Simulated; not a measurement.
# How bonds meet in 77SiO₂–12Na₂O–12MgO (mol %) glass

A 77SiO₂–12Na₂O–12MgO (mol %) glass at 2.47 g/cm³. The cell comes from a melt at 4000 K, run with the pair potential of Pedone and co-workers (2006) and cooled to 300 K at 200 K/ps. After that the atoms were relaxed with revPBE in the fixed cell. At this density revPBE finds a pressure of 2.8 GPa: the cell would rather grow.

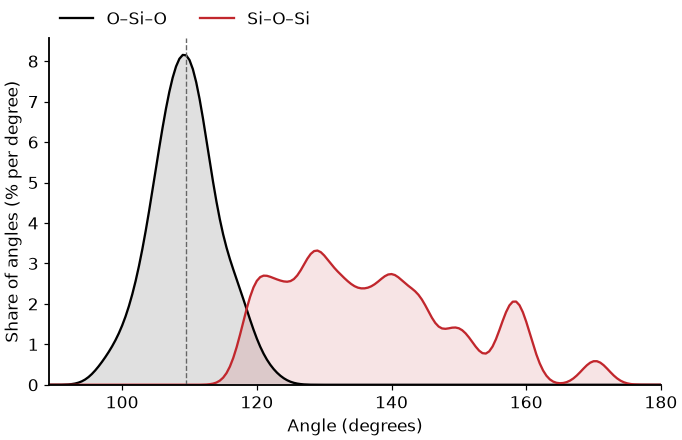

The O–Si–O angles average 109.4° with a standard deviation of 4.8°; every Si atom has four neighbours, and a regular tetrahedron has 109.5° (dashed). The Si–O–Si angles average 137.4° with a standard deviation of 13.1°. So the units are much alike, while the way they join varies: that is where the disorder of the network sits. The curves are smoothed by 2°.

Values given without a source come from calculations.

The run (relaxation of atoms, revPBE, Na6Mg3Si20O46, 75 atoms, k-mesh 1×1×1, cutoff 420 eV) took 46 s on 4 threads of AMD EPYC 7R43 (Zen 3), shared host.
